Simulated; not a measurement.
## BH4Br: molecular dynamics (part 2 of 4)

The same run, continued: BH4Br; RKS revPBE/def2-TZVP. It belongs to a series of runs on one base structure; here: dynamics from the highest image of the converged band.

Geometry of the input (Å):
```
B  -0.0303  -0.0075  0.1024
H  -0.0390  0.3873  1.2703
H  1.0112  0.0900  -0.4789
H  -1.0976  -0.1010  -0.4305
Br 0.2025  -2.4175  0.8607
H  0.0892  -1.0366  1.4652
```

What the program printed, continued:
```
md step   104: t =    52.00 fs  T =   363.7 K  F+E_penalty+E_count = -70780.65928928 eV  E_kin = 0.188028 eV  conserved = -70780.47126140 eV  (29 SCF iters)
md step   105: t =    52.50 fs  T =   374.4 K  F+E_penalty+E_count = -70780.66486806 eV  E_kin = 0.193575 eV  conserved = -70780.47129317 eV  (29 SCF iters)
md step   106: t =    53.00 fs  T =   382.8 K  F+E_penalty+E_count = -70780.66919611 eV  E_kin = 0.197900 eV  conserved = -70780.47129637 eV  (29 SCF iters)
md step   107: t =    53.50 fs  T =   388.6 K  F+E_penalty+E_count = -70780.67218653 eV  E_kin = 0.200912 eV  conserved = -70780.47127443 eV  (29 SCF iters)
md step   108: t =    54.00 fs  T =   392.4 K  F+E_penalty+E_count = -70780.67413741 eV  E_kin = 0.202900 eV  conserved = -70780.47123737 eV  (29 SCF iters)
md step   109: t =    54.50 fs  T =   395.3 K  F+E_penalty+E_count = -70780.67558191 eV  E_kin = 0.204385 eV  conserved = -70780.47119718 eV  (29 SCF iters)
md step   110: t =    55.00 fs  T =   398.3 K  F+E_penalty+E_count = -70780.67710812 eV  E_kin = 0.205945 eV  conserved = -70780.47116328 eV  (29 SCF iters)
md step   111: t =    55.50 fs  T =   402.4 K  F+E_penalty+E_count = -70780.67921577 eV  E_kin = 0.208075 eV  conserved = -70780.47114067 eV  (29 SCF iters)
md step   112: t =    56.00 fs  T =   408.3 K  F+E_penalty+E_count = -70780.68223746 eV  E_kin = 0.211106 eV  conserved = -70780.47113137 eV  (29 SCF iters)
md step   113: t =    56.50 fs  T =   416.2 K  F+E_penalty+E_count = -70780.68630506 eV  E_kin = 0.215168 eV  conserved = -70780.47113681 eV  (27 SCF iters)
md step   114: t =    57.00 fs  T =   425.8 K  F+E_penalty+E_count = -70780.69132697 eV  E_kin = 0.220168 eV  conserved = -70780.47115886 eV  (29 SCF iters)
md step   115: t =    57.50 fs  T =   436.6 K  F+E_penalty+E_count = -70780.69696143 eV  E_kin = 0.225763 eV  conserved = -70780.47119839 eV  (29 SCF iters)
md step   116: t =    58.00 fs  T =   447.5 K  F+E_penalty+E_count = -70780.70260708 eV  E_kin = 0.231355 eV  conserved = -70780.47125248 eV  (29 SCF iters)
md step   117: t =    58.50 fs  T =   456.7 K  F+E_penalty+E_count = -70780.70745085 eV  E_kin = 0.236138 eV  conserved = -70780.47131257 eV  (29 SCF iters)
md step   118: t =    59.00 fs  T =   462.7 K  F+E_penalty+E_count = -70780.71059933 eV  E_kin = 0.239234 eV  conserved = -70780.47136553 eV  (29 SCF iters)
md step   119: t =    59.50 fs  T =   464.0 K  F+E_penalty+E_count = -70780.71127852 eV  E_kin = 0.239881 eV  conserved = -70780.47139729 eV  (28 SCF iters)
md step   120: t =    60.00 fs  T =   459.6 K  F+E_penalty+E_count = -70780.70904595 eV  E_kin = 0.237648 eV  conserved = -70780.47139785 eV  (29 SCF iters)
md step   121: t =    60.50 fs  T =   449.8 K  F+E_penalty+E_count = -70780.70394117 eV  E_kin = 0.232576 eV  conserved = -70780.47136493 eV  (29 SCF iters)
md step   122: t =    61.00 fs  T =   435.6 K  F+E_penalty+E_count = -70780.69651901 eV  E_kin = 0.225214 eV  conserved = -70780.47130483 eV  (29 SCF iters)
md step   123: t =    61.50 fs  T =   418.8 K  F+E_penalty+E_count = -70780.68775147 eV  E_kin = 0.216521 eV  conserved = -70780.47123048 eV  (29 SCF iters)
md step   124: t =    62.00 fs  T =   401.7 K  F+E_penalty+E_count = -70780.67882746 eV  E_kin = 0.207670 eV  conserved = -70780.47115768 eV  (29 SCF iters)
md step   125: t =    62.50 fs  T =   386.4 K  F+E_penalty+E_count = -70780.67090733 eV  E_kin = 0.199806 eV  conserved = -70780.47110100 eV  (29 SCF iters)
md step   126: t =    63.00 fs  T =   374.9 K  F+E_penalty+E_count = -70780.66489534 eV  E_kin = 0.193825 eV  conserved = -70780.47107044 eV  (29 SCF iters)
md step   127: t =    63.50 fs  T =   367.9 K  F+E_penalty+E_count = -70780.66128184 eV  E_kin = 0.190212 eV  conserved = -70780.47106965 eV  (29 SCF iters)
md step   128: t =    64.00 fs  T =   365.5 K  F+E_penalty+E_count = -70780.66008343 eV  E_kin = 0.188988 eV  conserved = -70780.47109589 eV  (29 SCF iters)
md step   129: t =    64.50 fs  T =   367.0 K  F+E_penalty+E_count = -70780.66088452 eV  E_kin = 0.189743 eV  conserved = -70780.47114110 eV  (29 SCF iters)
md step   130: t =    65.00 fs  T =   370.9 K  F+E_penalty+E_count = -70780.66296007 eV  E_kin = 0.191765 eV  conserved = -70780.47119471 eV  (29 SCF iters)
md step   131: t =    65.50 fs  T =   375.6 K  F+E_penalty+E_count = -70780.66544046 eV  E_kin = 0.194194 eV  conserved = -70780.47124637 eV  (29 SCF iters)
md step   132: t =    66.00 fs  T =   379.4 K  F+E_penalty+E_count = -70780.66747548 eV  E_kin = 0.196187 eV  conserved = -70780.47128810 eV  (28 SCF iters)
md step   133: t =    66.50 fs  T =   381.1 K  F+E_penalty+E_count = -70780.66836392 eV  E_kin = 0.197049 eV  conserved = -70780.47131500 eV  (29 SCF iters)
md step   134: t =    67.00 fs  T =   379.7 K  F+E_penalty+E_count = -70780.66763876 eV  E_kin = 0.196315 eV  conserved = -70780.47132422 eV  (29 SCF iters)
md step   135: t =    67.50 fs  T =   374.8 K  F+E_penalty+E_count = -70780.66512038 eV  E_kin = 0.193807 eV  conserved = -70780.47131360 eV  (29 SCF iters)
md step   136: t =    68.00 fs  T =   366.8 K  F+E_penalty+E_count = -70780.66095480 eV  E_kin = 0.189673 eV  conserved = -70780.47128174 eV  (29 SCF iters)
md step   137: t =    68.50 fs  T =   356.7 K  F+E_penalty+E_count = -70780.65563505 eV  E_kin = 0.184405 eV  conserved = -70780.47123002 eV  (29 SCF iters)
md step   138: t =    69.00 fs  T =   345.8 K  F+E_penalty+E_count = -70780.64997565 eV  E_kin = 0.178810 eV  conserved = -70780.47116531 eV  (29 SCF iters)
md step   139: t =    69.50 fs  T =   336.3 K  F+E_penalty+E_count = -70780.64499948 eV  E_kin = 0.173898 eV  conserved = -70780.47110138 eV  (29 SCF iters)
md step   140: t =    70.00 fs  T =   330.1 K  F+E_penalty+E_count = -70780.64171972 eV  E_kin = 0.170663 eV  conserved = -70780.47105659 eV  (29 SCF iters)
md step   141: t =    70.50 fs  T =   328.4 K  F+E_penalty+E_count = -70780.64085317 eV  E_kin = 0.169805 eV  conserved = -70780.47104814 eV  (29 SCF iters)
md step   142: t =    71.00 fs  T =   331.6 K  F+E_penalty+E_count = -70780.64255414 eV  E_kin = 0.171469 eV  conserved = -70780.47108475 eV  (28 SCF iters)
md step   143: t =    71.50 fs  T =   338.7 K  F+E_penalty+E_count = -70780.64627983 eV  E_kin = 0.175118 eV  conserved = -70780.47116146 eV  (28 SCF iters)
md step   144: t =    72.00 fs  T =   347.4 K  F+E_penalty+E_count = -70780.65086514 eV  E_kin = 0.179606 eV  conserved = -70780.47125960 eV  (29 SCF iters)
md step   145: t =    72.50 fs  T =   354.8 K  F+E_penalty+E_count = -70780.65480696 eV  E_kin = 0.183454 eV  conserved = -70780.47135261 eV  (29 SCF iters)
md step   146: t =    73.00 fs  T =   358.3 K  F+E_penalty+E_count = -70780.65667048 eV  E_kin = 0.185255 eV  conserved = -70780.47141520 eV  (29 SCF iters)
md step   147: t =    73.50 fs  T =   356.0 K  F+E_penalty+E_count = -70780.65547911 eV  E_kin = 0.184047 eV  conserved = -70780.47143166 eV  (29 SCF iters)
md step   148: t =    74.00 fs  T =   347.3 K  F+E_penalty+E_count = -70780.65096142 eV  E_kin = 0.179562 eV  conserved = -70780.47139984 eV  (29 SCF iters)
md step   149: t =    74.50 fs  T =   333.2 K  F+E_penalty+E_count = -70780.64359150 eV  E_kin = 0.172261 eV  conserved = -70780.47133009 eV  (29 SCF iters)
md step   150: t =    75.00 fs  T =   315.6 K  F+E_penalty+E_count = -70780.63443575 eV  E_kin = 0.163195 eV  conserved = -70780.47124052 eV  (29 SCF iters)
md step   151: t =    75.50 fs  T =   297.3 K  F+E_penalty+E_count = -70780.62487474 eV  E_kin = 0.153723 eV  conserved = -70780.47115157 eV  (29 SCF iters)
md step   152: t =    76.00 fs  T =   280.8 K  F+E_penalty+E_count = -70780.61628661 eV  E_kin = 0.145206 eV  conserved = -70780.47108075 eV  (27 SCF iters)
md step   153: t =    76.50 fs  T =   268.3 K  F+E_penalty+E_count = -70780.60976920 eV  E_kin = 0.138729 eV  conserved = -70780.47104001 eV  (29 SCF iters)
md step   154: t =    77.00 fs  T =   260.9 K  F+E_penalty+E_count = -70780.60594781 eV  E_kin = 0.134913 eV  conserved = -70780.47103465 eV  (29 SCF iters)
md step   155: t =    77.50 fs  T =   258.8 K  F+E_penalty+E_count = -70780.60488787 eV  E_kin = 0.133824 eV  conserved = -70780.47106359 eV  (29 SCF iters)
md step   156: t =    78.00 fs  T =   261.1 K  F+E_penalty+E_count = -70780.60610864 eV  E_kin = 0.134988 eV  conserved = -70780.47112083 eV  (29 SCF iters)
md step   157: t =    78.50 fs  T =   265.9 K  F+E_penalty+E_count = -70780.60867991 eV  E_kin = 0.137483 eV  conserved = -70780.47119658 eV  (29 SCF iters)
md step   158: t =    79.00 fs  T =   271.0 K  F+E_penalty+E_count = -70780.61138130 eV  E_kin = 0.140103 eV  conserved = -70780.47127847 eV  (29 SCF iters)
md step   159: t =    79.50 fs  T =   273.8 K  F+E_penalty+E_count = -70780.61290562 eV  E_kin = 0.141553 eV  conserved = -70780.47135228 eV  (29 SCF iters)
md step   160: t =    80.00 fs  T =   272.1 K  F+E_penalty+E_count = -70780.61209082 eV  E_kin = 0.140688 eV  conserved = -70780.47140306 eV  (29 SCF iters)
md step   161: t =    80.50 fs  T =   264.5 K  F+E_penalty+E_count = -70780.60816093 eV  E_kin = 0.136744 eV  conserved = -70780.47141709 eV  (29 SCF iters)
md step   162: t =    81.00 fs  T =   250.6 K  F+E_penalty+E_count = -70780.60094067 eV  E_kin = 0.129555 eV  conserved = -70780.47138526 eV  (29 SCF iters)
md step   163: t =    81.50 fs  T =   231.5 K  F+E_penalty+E_count = -70780.59099002 eV  E_kin = 0.119683 eV  conserved = -70780.47130749 eV  (29 SCF iters)
md step   164: t =    82.00 fs  T =   209.7 K  F+E_penalty+E_count = -70780.57959417 eV  E_kin = 0.108398 eV  conserved = -70780.47119573 eV  (29 SCF iters)
md step   165: t =    82.50 fs  T =   188.6 K  F+E_penalty+E_count = -70780.56856426 eV  E_kin = 0.097490 eV  conserved = -70780.47107395 eV  (29 SCF iters)
md step   166: t =    83.00 fs  T =   171.9 K  F+E_penalty+E_count = -70780.55985366 eV  E_kin = 0.088880 eV  conserved = -70780.47097349 eV  (28 SCF iters)
md step   167: t =    83.50 fs  T =   162.7 K  F+E_penalty+E_count = -70780.55506471 eV  E_kin = 0.084140 eV  conserved = -70780.47092430 eV  (29 SCF iters)
md step   168: t =    84.00 fs  T =   162.5 K  F+E_penalty+E_count = -70780.55498347 eV  E_kin = 0.084039 eV  conserved = -70780.47094435 eV  (28 SCF iters)
md step   169: t =    84.50 fs  T =   170.7 K  F+E_penalty+E_count = -70780.55930307 eV  E_kin = 0.088271 eV  conserved = -70780.47103186 eV  (29 SCF iters)
md step   170: t =    85.00 fs  T =   184.7 K  F+E_penalty+E_count = -70780.56665270 eV  E_kin = 0.095488 eV  conserved = -70780.47116429 eV  (29 SCF iters)
md step   171: t =    85.50 fs  T =   200.4 K  F+E_penalty+E_count = -70780.57494623 eV  E_kin = 0.103641 eV  conserved = -70780.47130564 eV  (27 SCF iters)
md step   172: t =    86.00 fs  T =   213.8 K  F+E_penalty+E_count = -70780.58194030 eV  E_kin = 0.110522 eV  conserved = -70780.47141856 eV  (29 SCF iters)
md step   173: t =    86.50 fs  T =   221.1 K  F+E_penalty+E_count = -70780.58581561 eV  E_kin = 0.114339 eV  conserved = -70780.47147647 eV  (29 SCF iters)
md step   174: t =    87.00 fs  T =   220.7 K  F+E_penalty+E_count = -70780.58559892 eV  E_kin = 0.114129 eV  conserved = -70780.47146992 eV  (29 SCF iters)
md step   175: t =    87.50 fs  T =   212.6 K  F+E_penalty+E_count = -70780.58132284 eV  E_kin = 0.109916 eV  conserved = -70780.47140647 eV  (29 SCF iters)
md step   176: t =    88.00 fs  T =   198.5 K  F+E_penalty+E_count = -70780.57392181 eV  E_kin = 0.102616 eV  conserved = -70780.47130537 eV  (29 SCF iters)
md step   177: t =    88.50 fs  T =   181.3 K  F+E_penalty+E_count = -70780.56493941 eV  E_kin = 0.093749 eV  conserved = -70780.47119087 eV  (29 SCF iters)
md step   178: t =    89.00 fs  T =   164.5 K  F+E_penalty+E_count = -70780.55615101 eV  E_kin = 0.085065 eV  conserved = -70780.47108626 eV  (29 SCF iters)
md step   179: t =    89.50 fs  T =   151.2 K  F+E_penalty+E_count = -70780.54919507 eV  E_kin = 0.078185 eV  conserved = -70780.47100985 eV  (29 SCF iters)
md step   180: t =    90.00 fs  T =   143.7 K  F+E_penalty+E_count = -70780.54527617 eV  E_kin = 0.074303 eV  conserved = -70780.47097356 eV  (29 SCF iters)
md step   181: t =    90.50 fs  T =   143.1 K  F+E_penalty+E_count = -70780.54496957 eV  E_kin = 0.073987 eV  conserved = -70780.47098246 eV  (29 SCF iters)
md step   182: t =    91.00 fs  T =   149.1 K  F+E_penalty+E_count = -70780.54813633 eV  E_kin = 0.077101 eV  conserved = -70780.47103504 eV  (29 SCF iters)
md step   183: t =    91.50 fs  T =   160.2 K  F+E_penalty+E_count = -70780.55394686 eV  E_kin = 0.082823 eV  conserved = -70780.47112351 eV  (29 SCF iters)
md step   184: t =    92.00 fs  T =   173.6 K  F+E_penalty+E_count = -70780.56100865 eV  E_kin = 0.089775 eV  conserved = -70780.47123399 eV  (29 SCF iters)
md step   185: t =    92.50 fs  T =   186.1 K  F+E_penalty+E_count = -70780.56759250 eV  E_kin = 0.096245 eV  conserved = -70780.47134725 eV  (29 SCF iters)
these checks for a lower state are left out or cut short: starts, cluster_reference, orbital_swaps, neighbouring_geometries, increment
721 factors; their error is unknown
mean field -70780.57194299 eV, -2601.1380421101 hartree, gradient 1.3e-5 eV, S^2 0.000000; 0 other end points of the search recorded, 0 dependent functions left out
the calculation of the forces begins
reference -70780.57199129 eV, -2601.1380438850 hartree; 22, 22 occupied and 81, 81 virtual orbitals, 721 factors
721 factors; their error is unknown
mean field evaluation 1504: about -70780.5719 eV, gradient 2.4e-3 eV
mean field -70780.57194299 eV, -2601.1380421101 hartree, gradient 2.4e-5 eV, S^2 0.000000; 1 other end points of the search recorded, 0 dependent functions left out
the calculation of the forces begins
reference -70780.57199129 eV, -2601.1380438850 hartree; 22, 22 occupied and 81, 81 virtual orbitals, 721 factors
md step   186: t =    93.00 fs  T =   194.4 K  F+E_penalty+E_count = -70780.57194299 eV  E_kin = 0.100502 eV  conserved = -70780.47144054 eV  (27 SCF iters)
```

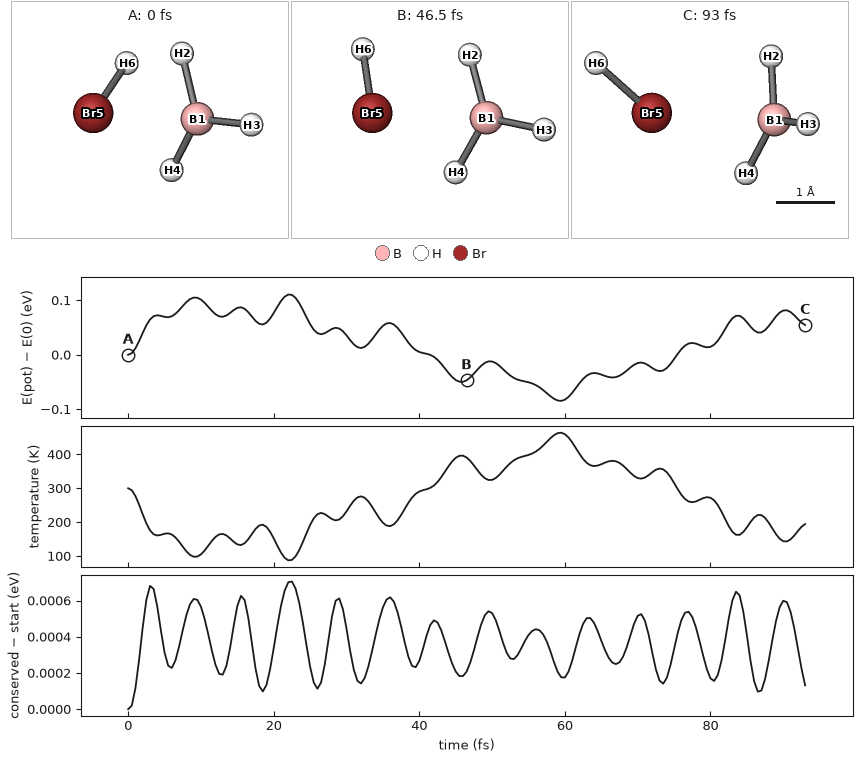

Figure 1. Frames of the molecular dynamics (ball-and-stick, seen at a tilt) above the curves, on which the letters mark them. The trajectory kept here has 187 frames over 93 fs. The temperature starts at 300 K, ranges from 87 to 464 K and averages 314 K over the second half. The potential energy ends 0.055 eV above its first value. The conserved quantity stays within 0.0007 eV. After an unweighted best fit of the last frame on the first, the root-mean-square displacement is 0.98 Å, and H6 has moved furthest (2.06 Å).

```
Total energy: -70780.57199129 eV, -2601.1380438850 hartree
Atom 0 at    -0.053301     0.369627    -0.092094 Å, force    -0.727936     0.563745     0.656200 eV/Å
Atom 1 at    -0.106832     1.023235     0.940767 Å, force    -0.011282    -0.226421    -0.361467 eV/Å
Atom 2 at     1.020747     0.028482    -0.452363 Å, force     0.256648    -0.151613    -0.374773 eV/Å
Atom 3 at    -1.099595     0.186257    -0.697089 Å, force     0.510042    -0.089376     0.111187 eV/Å
Atom 4 at     0.203642    -2.451720     0.886468 Å, force     0.005311    -0.061225    -0.315310 eV/Å
Atom 5 at     0.305277    -3.227174     2.077978 Å, force    -0.032783    -0.035109     0.284163 eV/Å
Dipole moment:     0.041203    -0.228913     0.193137 e Å
```

Trajectory as extended XYZ (Å, eV, eV/Å), 68 of the 187 frames kept, from step=0 to step=186:
```
6
Properties=species:S:1:pos:R:3:forces:R:3 step=0 time_fs=0.0 energy=-70780.62668 temperature=300.0
B    -0.0303   -0.0075    0.1024   -0.0016   0.0028  -0.0195
H    -0.0390    0.3873    1.2703   -0.0011   0.0025   0.0062
H     1.0112    0.0900   -0.4789   -0.0095  -0.0032   0.0062
H    -1.0976   -0.1010   -0.4305    0.0095   0.0012   0.0037
Br    0.2025   -2.4175    0.8607    0.0001  -0.0016  -0.0010
H     0.0892   -1.0366    1.4652    0.0026  -0.0017   0.0045
6
Properties=species:S:1:pos:R:3:forces:R:3 step=3 time_fs=1.5 energy=-70780.60151 temperature=251.8
B    -0.0295   -0.0039    0.1004   -0.7076  -0.0523   0.3828
H    -0.0269    0.4279    1.2509   -0.0252  -0.0983   0.1757
H     0.9869    0.0751   -0.4545    0.7655   0.0393  -0.4819
H    -1.1017   -0.0769   -0.4209   -0.0189  -0.0460  -0.0457
Br    0.2030   -2.4188    0.8607   -0.0703   0.4140   0.1576
H     0.0549   -1.0153    1.4745    0.0566  -0.2567  -0.1886
6
Properties=species:S:1:pos:R:3:forces:R:3 step=6 time_fs=3.0 energy=-70780.56182 temperature=175.9
B    -0.0301   -0.0004    0.0991   -1.0282  -0.0313   0.6129
H    -0.0154    0.4663    1.2352   -0.0434  -0.1997   0.2646
H     0.9785    0.0611   -0.4400    1.1355   0.0373  -0.7338
H    -1.1062   -0.0539   -0.4123   -0.0393  -0.0912  -0.0949
Br    0.2035   -2.4201    0.8607   -0.1411   0.7114   0.2673
H     0.0219   -0.9993    1.4799    0.1165  -0.4266  -0.3161
6
Properties=species:S:1:pos:R:3:forces:R:3 step=8 time_fs=4.0 energy=-70780.55407 temperature=160.6
B    -0.0316    0.0019    0.0989   -0.8228   0.0344   0.5648
H    -0.0081    0.4896    1.2278   -0.0507  -0.2701   0.2679
H     0.9859    0.0521   -0.4388    0.9498   0.0134  -0.6636
H    -1.1097   -0.0396   -0.4076   -0.0457  -0.1200  -0.1246
Br    0.2039   -2.4209    0.8607   -0.1832   0.8333   0.3092
H     0.0012   -0.9936    1.4799    0.1527  -0.4910  -0.3537
6
Properties=species:S:1:pos:R:3:forces:R:3 step=11 time_fs=5.5 energy=-70780.55768 temperature=167.0
B    -0.0351    0.0054    0.0994   -0.0800   0.1747   0.2699
H     0.0018    0.5196    1.2213   -0.0556  -0.3752   0.2015
H     1.0125    0.0389   -0.4482    0.2065  -0.0208  -0.3066
H    -1.1157   -0.0203   -0.4029   -0.0316  -0.1597  -0.1541
Br    0.2043   -2.4218    0.8609   -0.2311   0.9006   0.3260
H    -0.0270   -0.9938    1.4735    0.1919  -0.5196  -0.3367
6
Properties=species:S:1:pos:R:3:forces:R:3 step=14 time_fs=7.0 energy=-70780.54475 temperature=142.2
B    -0.0388    0.0093    0.1005    0.6508   0.3166  -0.0669
H     0.0105    0.5416    1.2191   -0.0576  -0.4626   0.0912
H     1.0435    0.0253   -0.4641   -0.5696  -0.0243   0.0786
H    -1.1223   -0.0045   -0.4014    0.0250  -0.1924  -0.1539
Br    0.2047   -2.4225    0.8611   -0.2523   0.8283   0.2895
H    -0.0512   -1.0051    1.4600    0.2037  -0.4656  -0.2385
```

The revPBE/def2-TZVP dynamics run behind this (6 atoms in its input) took 5.8 min of wall time on 2 threads of Intel Xeon Platinum 8259CL (Skylake/Cascade Lake), with a peak memory of 0.17 GiB. Command: `dft run input.yaml --threads 2 --pin off --max-ram 3072MiB --backend cpu --events-out ev --progress --plain --runs-dir out`. The host was shared, and the program was a development build.
